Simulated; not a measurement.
A series of calculations on AlSiH₄OF₃

Part 1: Relaxation

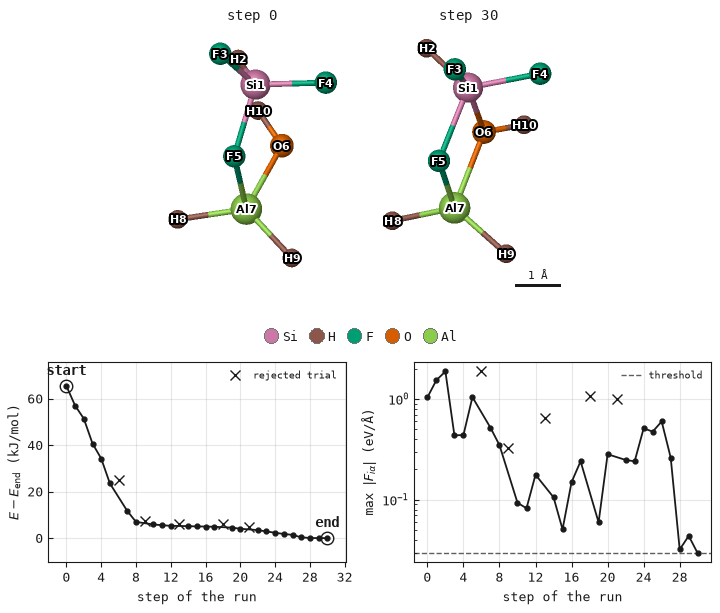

First and last geometry of a relaxation of AlSiH₄OF₃, with the history of the run. The picture is a ball-and-stick view, seen from a free direction.

The run was meant to prepare an end point of a later path (reaction) calculation, from a guessed geometry; whether the relaxed structure still is that end point isn't judged here.

Method: RKS B3LYP-D4/cc-pVDZ.

The input:
```yaml
crystal:
  periodic: [false, false, false]
  atoms:
    - { symbol: Si, position_ang: [0.082091, 0.147188, -0.091753] }
    - { symbol: H, position_ang: [0.051164, -0.228323, 1.32164] }
    - { symbol: F, position_ang: [1.489532, -0.2472, -0.790216] }
    - { symbol: F, position_ang: [-0.210308, 1.703967, -0.406213] }
    - { symbol: F, position_ang: [-1.058636, -0.752807, -0.934006] }
    - { symbol: O, position_ang: [-2.405816, 0.002277, 1.325883] }
    - { symbol: Al, position_ang: [-2.988342, -1.06746, 0.039003] }
    - { symbol: H, position_ang: [-2.851818, -2.639094, 0.24169] }
    - { symbol: H, position_ang: [-3.961372, -0.34301, -0.976982] }
    - { symbol: H, position_ang: [-1.713995, -0.313739, 1.949555] }
basis:
  gaussian: { orbitals: cc-pVDZ }
hamiltonian:
  xc: b3lyp
  dispersion: d4
relax:
  f_tol: 0.03
  max_steps: 50
```

Command:
```bash
dft run input.yaml --threads 4 --pin off --max-ram 5120MiB --backend cpu --events-out ev --progress --plain --runs-dir out
```

Q: What do the curves and the structures tell?

A: It converged. The atom that moves furthest after the best rigid fit is H10 (1.23 Å). Largest moves by element: H 1.23 Å, F 0.70 Å, O 0.64 Å, Si 0.37 Å, Al 0.26 Å. Among the contacts that change: Si1–O6 2.867 → 1.939 Å, F5–Al7 2.184 → 1.922 Å, Si1–F5 1.679 → 1.804 Å, O6–Al7 1.772 → 1.873 Å. New bonds form, among them: Si1–O6 (2.87 → 1.94 Å). Among the angles between lasting bonds that change: F3–Si1–F5 104.1° → 88.6°, F4–Si1–F5 107.2° → 121.8°, F5–Al7–O6 86.9° → 75.2°. Among other motions, torsion angles change about O6–Al7 by about 160°. After 25 accepted moves (30 points after the start) the energy has fallen by 65.4 kJ/mol. Largest force component: 1 eV/Å at the start, 0.029 eV/Å at the end. The line search rejected the trial steps at points 6, 9, 13, 18, 21 of the run, counted from 0. Cost: 67 s on 4 threads of Arm Neoverse V1, with other jobs on the host, peak memory 0.28 GiB.

```csv
step,"E − E(0), kJ/mol","largest force component, eV/Å",note
0,0.00,1.0348,
1,-8.42,1.5343,
2,-14.02,1.8704,
3,-24.74,0.4357,
4,-31.18,0.4383,
5,-41.91,1.0412,
6,-40.50,1.8971,rejected
7,-53.75,0.5190,
8,-58.44,0.3483,
9,-58.11,0.3246,rejected
10,-59.55,0.0935,
11,-59.87,0.0824,
12,-60.14,0.1774,
13,-59.23,0.6411,rejected
14,-60.26,0.1060,
15,-60.40,0.0510,
16,-60.43,0.1498,
17,-60.55,0.2408,
18,-59.40,1.0608,rejected
19,-60.88,0.0598,
21,-60.68,0.9981,rejected
22,-61.97,0.2483,
23,-62.56,0.2407,
24,-63.11,0.5117,
25,-63.65,0.4740,
26,-64.02,0.5976,
27,-65.08,0.2619,
28,-65.36,0.0322,
29,-65.41,0.0439,
30,-65.43,0.0295,
```

Part 2: Relaxation

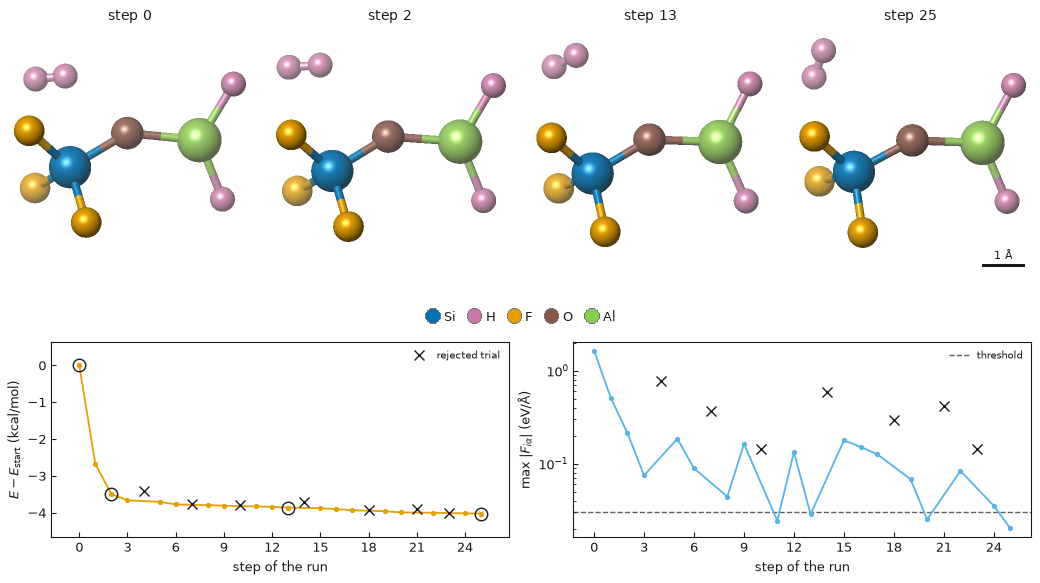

Frames of a relaxation of AlSiH4OF3, marked on the history of the run. Style: ball-and-stick. Shown at a tilt.

The run was meant to prepare an end point of a later path (reaction) calculation, from a guessed geometry; whether the relaxed structure still is that end point isn't judged here.

These are results of an electronic-structure code, RKS B3LYP-D4/cc-pVDZ, not measurements. Set-up: no spin polarisation; force threshold 0.03 eV/Å; at most 50 steps.

**Describe the path.**

The largest move after the best rigid fit is that of an H atom, 0.83 Å. By element the largest moves are H 0.83 Å, O 0.36 Å, F 0.28 Å, Si 0.21 Å, Al 0.11 Å. Among the contacts that change: H–H 0.718 → 0.762 Å, O–Si 1.654 → 1.621 Å, Al–H 1.586 → 1.576 Å, Al–O 1.753 → 1.749 Å. Among the angles between lasting bonds that change: Si–O–Al 143.6° → 150.0°, F–Si–O 109.6° → 111.8°. Among other motions, torsion angles change about Al–O by about 25°. The energy falls by 4.02 kcal/mol in 18 accepted moves (25 points after the start). The largest force component goes from 1.6 to 0.02 eV/Å. The line search rejected the trial steps at points 4, 7, 10, 14, 18, 21, 23 of the run, counted from 0. The forces were under the threshold at step 11 (counted from 0), but the run went on from there. Cost: 53 s on 4 threads of Arm Neoverse V1 (shared host), peak memory 0.28 GiB. From step 0 to 2: an H atom moves most (0.38 Å), energy −3.49 kcal/mol. From step 2 to 13: an H atom moves most (0.27 Å), energy −0.37 kcal/mol. From step 13 to 25: an H atom moves most (0.35 Å), energy −0.16 kcal/mol.

Limits of the set-up: the start holds two separate molecules, 2.2 Å apart at their closest, whose relative position is a soft coordinate.

Part 3: Path

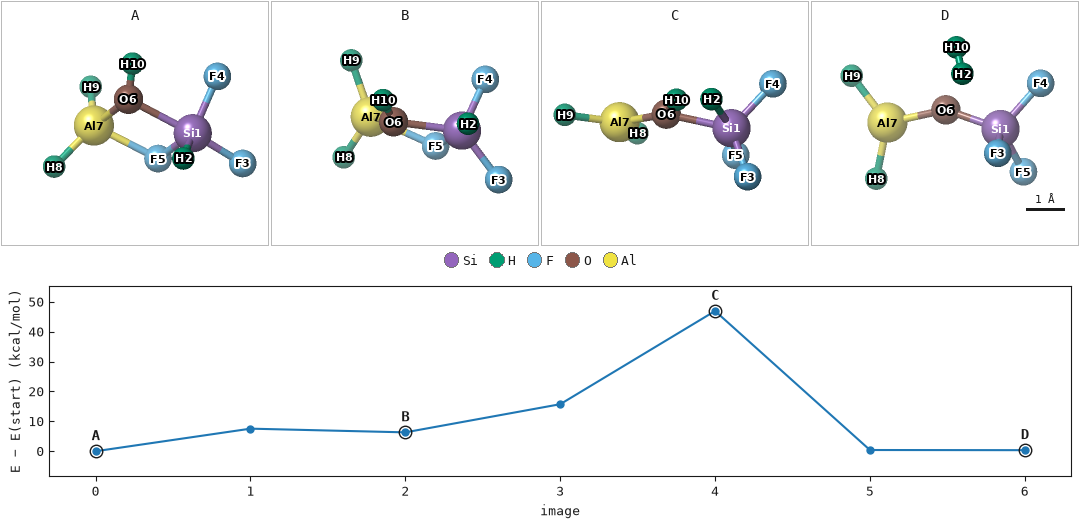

NEB run on AlSiH4OF3. Images are numbered from 0 (start) to 6 (end). Frames A to D are images 0, 2, 4, 6. Style: ball-and-stick. Shown at a tilt.

All numbers below come from an electronic-structure code, RKS B3LYP-D4/cc-pVDZ. Settings: 5 movable images; climbing image; force threshold 0.03 eV/Å; iteration limit 60; starting path through a guess of the saddle point.

Question: What happens along the path, and what is the barrier?

Answer: The path has more than one stage, and so few images may leave a stage unresolved. Breaking: F5–Al7 (1.92 → 3.22 at the top → 3.86 Å), O6–H10 (0.97 → 1.17 at the top → 3.35 Å), Si1–H2 (1.47 → 1.71 at the top → 3.19 Å). Forming: H2–H10 (3.04 → 1.10 at the top → 0.76 Å). Forward barrier 46.9 kcal/mol, backward barrier 46.6 kcal/mol, with image 4 at the top; the reaction energy is +0.4 kcal/mol. The band converged in 54 iterations. The largest component of the band force went from 18 to 0.03 eV/Å. The climbing image converged on the top of the path. Its vibrational analysis gives 2 imaginary modes over 30i cm⁻¹, so it isn't confirmed as a transition state.

The run took 8.8 min on 4 threads of Arm Neoverse V1, on a shared host, peak memory 0.3 GiB.
